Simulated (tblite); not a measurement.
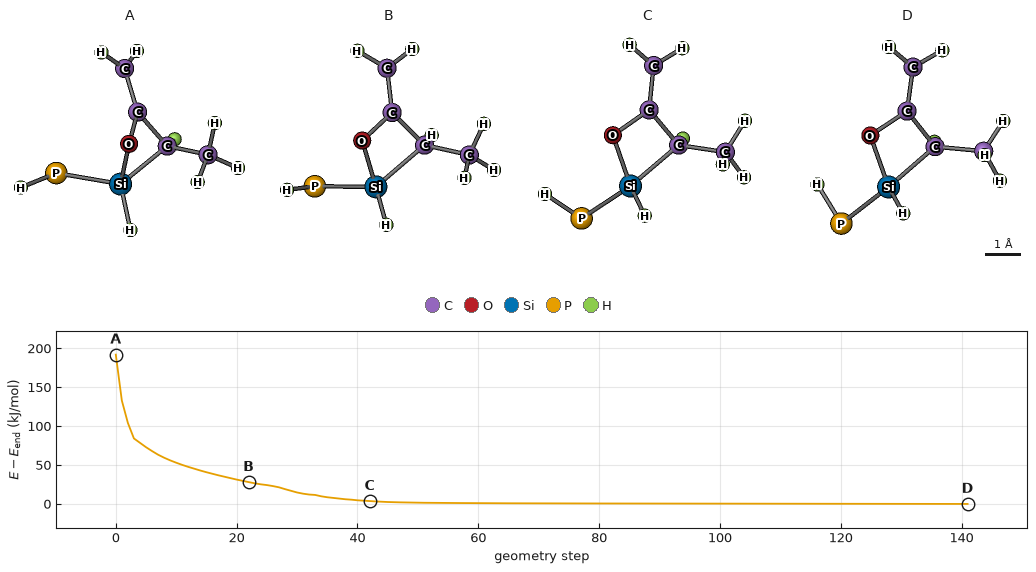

Frames of a relaxation of C4H8OPSi (multiplicity 2), marked on the history of the run. A ball-and-stick model, seen at a tilt.

Computed with GFN2-xTB geometry optimisation, gas phase in tblite 0.8.0. 

### Describe the path.

The atom that moves furthest after the best rigid fit is the P atom (1.50 Å). Largest moves by element: P 1.50 Å, H 1.37 Å, O 1.15 Å, C 0.64 Å, Si 0.43 Å. Some distances before and after: C–Si 1.816 → 1.936 Å, P–Si 2.148 → 2.213 Å, C–C 1.365 → 1.316 Å, O–Si 1.720 → 1.680 Å. Among the angles between lasting bonds that change: Si–P–H 109.6° → 94.0°, O–C–C 88.1° → 103.3°, C–C–O 136.9° → 124.5°. Among other motions, torsion angles change about P–Si by about 90°, C–C by about 40°. The energy falls by 192.0 kJ/mol in 141 geometry steps. From step 0 to 22: the O atom moves most (0.81 Å), energy −163.9 kJ/mol. From step 22 to 42: the P atom moves most (0.96 Å), energy −24.5 kJ/mol. From step 42 to 141: an H atom moves most (0.79 Å), energy −3.62 kJ/mol.

```csv
step,"E − E(0), kJ/mol"
0,0.00
1,-59.03
2,-87.84
3,-107.77
4,-113.45
5,-119.00
6,-124.00
7,-128.67
8,-132.53
9,-135.95
10,-138.96
17,-155.19
24,-166.76
31,-178.78
38,-185.95
44,-189.15
51,-190.47
58,-190.88
65,-191.13
72,-191.28
79,-191.37
86,-191.44
93,-191.49
100,-191.53
107,-191.59
113,-191.65
120,-191.72
127,-191.85
134,-191.90
141,-191.98
```

Run time: the GFN2-xTB geometry optimisation behind this (15 atoms in its input) took 1.1 s (wall time) on one thread of Arm Neoverse V1, with a peak memory of 0.18 GiB. The host was shared with other jobs.
